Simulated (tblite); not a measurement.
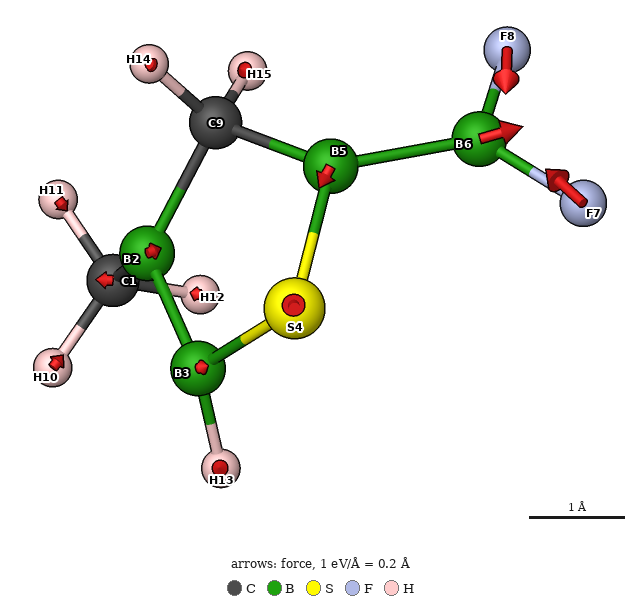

Starting geometry of C₂H₆B₄F₂S with the computed forces as red arrows. The picture is a ball-and-stick view, seen from a free direction.

Method: GFN2-xTB geometry optimisation, gas phase (tblite). 

What follows when this structure is relaxed?

It isn't relaxed: the largest force vector, on F atoms, is 3.42 eV/Å. The final displacements follow the starting forces only in part (cosine between the two patterns 0.40). Over 109 geometry steps the energy falls by 35.1 kcal/mol. F7 moves most after the best rigid fit: 1.52 Å. By element the largest moves are F 1.52 Å, H 1.34 Å, S 0.88 Å, B 0.45 Å, C 0.20 Å. Some distances before and after: B6–F7 1.451 → 1.326 Å, S4–B5 1.902 → 1.822 Å, B3–S4 1.873 → 1.796 Å, C1–H10 1.118 → 1.088 Å. Among the angles between lasting bonds that change: B2–B3–H13 117.9° → 138.6°, B3–S4–B5 85.7° → 95.0°, C1–B2–B3 120.6° → 129.5°. Among other motions, torsion angles change about B5–B6 by about 80°, B3–S4 by about 50°, S4–B5 by about 30°.

The GFN2-xTB geometry optimisation behind this (15 atoms in its input) took 0.8 s on one thread of Arm Neoverse V1, with a peak memory of 0.18 GiB. The host was shared, so the time is rough.
